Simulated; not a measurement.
# MoC2: a trial structure relaxed, part 4 of 4

Where does this trial cell of MoC2 go when cell and atoms are let free?

DFT PBE, scalar-relativistic, plane waves, PAW. The steps go on from the part before.

## (7) Second relaxation, mesh chosen anew

Input file input.yaml:

```yaml
crystal:
  lattice:
    - [3.1831032906, 0.0, 0.0]
    - [0.0, 3.1831032906, 0.0]
    - [0.0, 0.0, 2.9703163247]
  atoms:
    - { symbol: Mo, position: [0.0, 0.0, 0.0] }
    - { symbol: C, position: [0.5, 0.0, 0.4999998338] }
    - { symbol: C, position: [0.0, 0.5, 0.5000001662] }
basis:
  ecutwfc: 420
kpoints:
  mp_grid: { grid: [14, 14, 16] }
hamiltonian:
  xc: pbe
scf:
  occupations: { method: gaussian, width: 0.1 }
output:
  forces: true
  stress: true
  eigenvalues: true
  write_density: true
  write_potential: true
  elf: true
  volumetric_format: npy
relax:
  adjacent_minimum: "off"
  f_tol: 0.01
  max_steps: 80
  cell: { stress_tol: 0.05 }
```

Started as:

```
$ dft run input.yaml --threads 1 --pin off --max-ram 2560MiB --backend cpu --events-out ev --progress --plain --runs-dir out
```

The program printed, cut to the lines that bear on the results:

```text
Warning: RAYON_NUM_THREADS=1 ignored (pool sized by the plan → 1); use --threads N
[...]
Pseudopotentials: kind: paw
Pseudopotential: Mo, paw, valence charge 14, recommended cutoff 420 eV (normal), Mo.paw
Pseudopotential: C, paw, valence charge 4, recommended cutoff 420 eV (normal), C.paw
Functional definition: PBE
[...]
Crystal: 3 atoms, lattice volume = 30.096 Å³
[...]
  F+E_penalty+E_count = -5453.62383592 eV   max|allowed force component| = 1.578e-30 eV/Å   (the final SCF, on the basis selected at the relaxed cell)
  cell:  # Å, volume = 29.9773 Å³
    - [3.167694938948637, 1.970863268223219e-34, 0.0]
    - [1.970863268223219e-34, 3.167694938948637, 0.0]
    - [0.0, 0.0, 2.9874891487433874]
  atoms:
    - { symbol: Mo, position: [-1.5756455589485563e-37, -2.8066186518771166e-37, 0.0] }
    - { symbol: C, position: [0.5, 1.9203180249685477e-37, 0.49999999999999994] }
    - { symbol: C, position: [-5.120848066582776e-37, 0.5, 0.49999999999999994] }
```

Run time: 50 s. Hardware: 1 thread of Arm Neoverse V1, shared host; peak memory 0.42 GiB.

The steps of the relaxation:

```
step  E - E(step 1) (eV/cell)  largest force component (eV/Å)  pressure (GPa)  volume (Å³)
   1                   0.0000                          0.0000           -0.07        30.10
   2                  -0.0016                          0.0000           -0.34        30.03
   3                  -0.0018                          0.0000           -0.04        29.98
   4                  -0.0018                          0.0000            0.00        29.98
   5                  -0.0016                          0.0000           -0.01        29.98
```

Step 1 is the start. Step 5 repeats the geometry before it on a plane-wave basis chosen anew for that cell, so its energy need not be comparable with the rows above.

|  | before | after | change |
| --- | --- | --- | --- |
| a (Å) | 3.183 | 3.168 | -0.5 % |
| b (Å) | 3.183 | 3.168 | -0.5 % |
| c (Å) | 2.970 | 2.987 | +0.6 % |
| volume (Å³/atom) | 10.03 | 9.99 | -0.4 % |
| shortest distance (Å) | 2.177 | 2.177 | 0.0 % |
| space group (0.01 Å) | P4/mmm | P4/mmm | same |

The run keeps the 16 symmetry operations of the start, so it could not have lowered the symmetry.

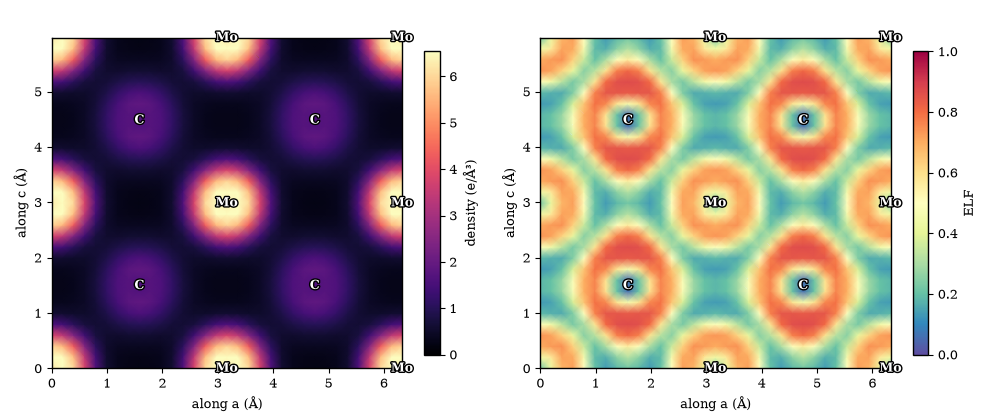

Density (left) and ELF (right) in a lattice plane of the grid's cell (edges 3.17 and 2.99 Å, at 0.000 of the third edge), which holds Mo and C. Only atoms in the plane are labelled. Both are smooth fields of the valence electrons: close to the nuclei they are not physical.

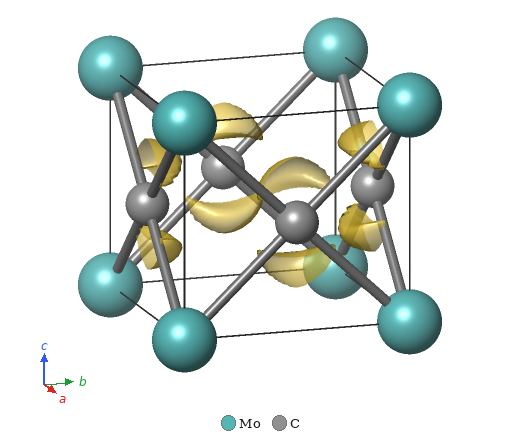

Surface of ELF = 0.81, drawn in one cell.

Maxima of ELF outside the ion cores: 0.87 beside C, off the lines to its neighbours, 0.7 Å from C.

## (8) Variant: occupations.method cold, occupations.width 0.001

Input file input.yaml:

```yaml
crystal:
  lattice:
    - [3.1676949389, 0.0, 0.0]
    - [0.0, 3.1676949389, 0.0]
    - [0.0, 0.0, 2.9874891487]
  atoms:
    - { symbol: Mo, position: [0.0, 0.0, 0.0] }
    - { symbol: C, position: [0.5, 0.0, 0.5] }
    - { symbol: C, position: [0.0, 0.5, 0.5] }
basis:
  ecutwfc: 420
kpoints:
  mp_grid: { grid: [14, 14, 16] }
hamiltonian:
  xc: pbe
scf:
  occupations: { method: cold, width: 0.001 }
output:
  forces: true
  eigenvalues: true
  stress: true
```

Started as:

```
$ dft run input.yaml --threads 1 --pin off --max-ram 2560MiB --backend cpu --events-out ev --progress --plain --runs-dir out
```

The program printed, cut to the lines that bear on the results:

```text
Warning: RAYON_NUM_THREADS=1 ignored (pool sized by the plan → 1); use --threads N
[...]
Pseudopotentials: kind: paw
Pseudopotential: Mo, paw, valence charge 14, recommended cutoff 420 eV (normal), Mo.paw
Pseudopotential: C, paw, valence charge 4, recommended cutoff 420 eV (normal), C.paw
Functional definition: PBE
[...]
Crystal: 3 atoms, lattice volume = 29.977 Å³
[...]
  atom   3  C      0.00000000    -0.00000000     0.00000000
[...]
--- Stress (GPa, compression-positive) ---
       -0.033969      -0.000000       0.000000
       -0.000000      -0.033969       0.000000
        0.000000       0.000000       0.002953
  P = ⅓ Tr σ = -0.0217 GPa (-0.217 kbar)
--- Band table (eV; the first three rows and the last of 324) ---
  k-point 0: bands = ["-45.9512", "-20.0911", "-19.8379", "-19.8379", "0.7559", "7.2425", "11.6494", "12.2922", "12.2922", "14.3363", "15.7927", "15.7927", "16.3505", "17.3259", "19.2797"]
[...]
```

It took 8.5 s on 1 thread of Arm Neoverse V1, shared host; peak memory 0.39 GiB.

```
    run     ending       energy change  pressure (GPa)  gap (eV)  force (eV/Å)  cycles   time
 step 7  converged                   0             0.0      0.00          0.00       -   50 s
variant  converged  0.0 meV/atom (σ→0)             0.0      0.00          0.00       7  8.5 s
```

Changing the smearing leaves the energy as it was (0.0 meV/atom).

## (9) Summary of results

What follows sums up all 4 parts. Changes of volume or cell count from the first structure of part 1.

```
                              quantity                                                                      value
symmetry at the end (tolerance 0.05 Å)                                               space group P4/mmm (No. 123)
                     conventional cell  a = 3.168 Å, b = 3.168 Å, c = 2.987 Å, α = 90.00°, β = 90.00°, γ = 90.00°
                                volume                                                               9.99 Å³/atom
              energy over the elements                                                              +1.43 eV/atom
                       gap on the mesh                                                               none (metal)
```

What this shows: The symmetry goes from space group P-4m2 (No. 115) to space group P4/mmm (No. 123), and the volume per atom shrinks by 73.6 % from the first guess. With a positive formation energy it can't be a ground state. No finished test with a distortion of lower symmetry is shown, so the end may be a saddle point. Where a structure here is layered, its layers are held mostly by dispersion, which this level lacks, so their spacing and the stiffness across them are unreliable there. Other magnetic orders were not searched.
